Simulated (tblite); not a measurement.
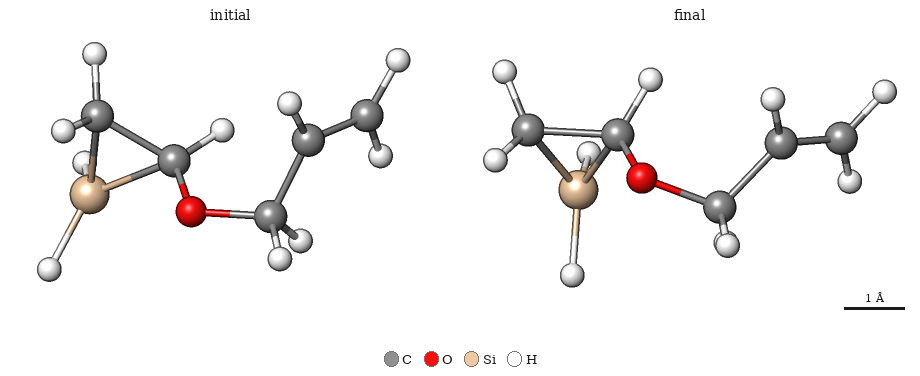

The structure of C5H10OSi before (left) and after (right) a relaxation, at one scale.

Style: ball-and-stick. Shown at a tilt.

Theory: GFN2-xTB geometry optimisation, gas phase in tblite 0.8.0. 

Q: What changed between the two?

A: An H atom moves most after the best rigid fit: 1.29 Å. Largest moves by element: H 1.29 Å, O 0.74 Å, C 0.65 Å, Si 0.49 Å. Near-neighbour distances that change, for instance: C–O 1.371 → 1.410 Å, C–H 1.112 → 1.081 Å, C–C 1.349 → 1.319 Å, H–Si 1.476 → 1.449 Å. Bond angles that change, for instance: C–C–H 123.6° → 114.4°, C–C–C 116.0° → 124.4°, O–C–H 120.1° → 112.7°. Among other motions, torsion angles change about C–O by about 60°. The energy falls by 12.4 kcal/mol in 123 geometry steps. Cost: 1.3 s on 1 thread of Arm Neoverse N1, on a shared host.
